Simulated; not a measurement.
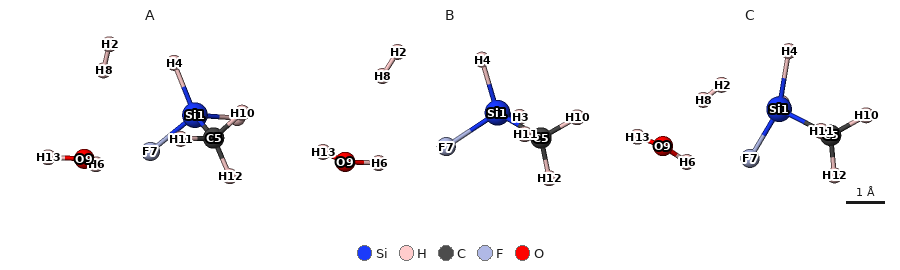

3 geometries from one relaxation of CH9FOSi (started from a transition state, displaced along its imaginary mode), in shuffled order. The picture is a ball-and-stick view, seen at a tilt.

Theory: RKS PBE0-D4/def2-TZVP. (force threshold 0.005 eV/Å; at most 200 steps)

Put them in the order of the run, from the start to the converged end.

Answer. C, B, A. They are steps 0, 8, 30, at +315.0 kJ/mol, +5.47 kJ/mol relative to the last. H2 moves most after the best rigid fit: 1.77 Å. By element the largest moves are H 1.77 Å, F 1.14 Å, Si 0.83 Å, O 0.67 Å, C 0.46 Å. Near-neighbour distances that change, for instance: Si1–H2 1.848 → 4.129 Å, Si1–H8 2.181 → 3.781 Å, H2–H8 0.626 → 0.749 Å, H6–O9 0.851 → 0.963 Å. Bond angles that change, for instance: H4–Si1–F7 158.2° → 106.6°, H4–Si1–C5 97.2° → 112.5°, H3–Si1–H4 94.9° → 109.9°. Over 29 accepted moves (30 points after the start) the energy falls by 315.0 kJ/mol. Largest force component: 7.1 eV/Å at the start, 0.0022 eV/Å at the end. The line search rejected the trial step at point 23 of the run, counted from 0. The run took 67 s on 8 threads of Arm Neoverse N1, with other jobs on the host.
